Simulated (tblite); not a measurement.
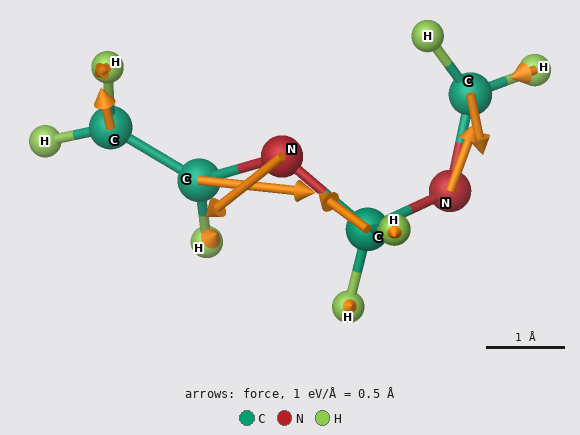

Starting geometry of C$_{4}$H$_{7}$N$_{2}$ (multiplicity 2) with the computed forces as orange arrows. A ball-and-stick model, seen at a tilt.

Level of theory: GFN2-xTB geometry optimisation, gas phase in tblite 0.8.0. 

**Is this structure relaxed? If not, where do the atoms go?**

It isn't relaxed: the largest force vector, on a C atom, is 3.29 eV/Å. The final displacements have little in common with the starting forces (cosine between the two patterns 0.15). The energy falls by 45.7 kJ/mol in 95 geometry steps. An H atom moves most after the best rigid fit: 0.77 Å. By element the largest moves are H 0.77 Å, C 0.26 Å, N 0.25 Å. Near-neighbour distances that change, for instance: C–N 1.420 → 1.308 Å, C–N 1.454 → 1.410 Å, C–C 1.333 → 1.369 Å, C–N 1.278 → 1.251 Å. Among the angles between lasting bonds that change: H–C–H 114.1° → 106.8°, N–C–N 107.4° → 114.0°, C–C–H 115.6° → 120.2°. Among other motions, groups turn about C–N by about 35°.

The GFN2-xTB geometry optimisation behind this (13 atoms in its input) needed 0.38 s of wall time on one thread of Intel Xeon Platinum 8488C, with a peak memory of 0.18 GiB. The host was shared, so the time is rough.
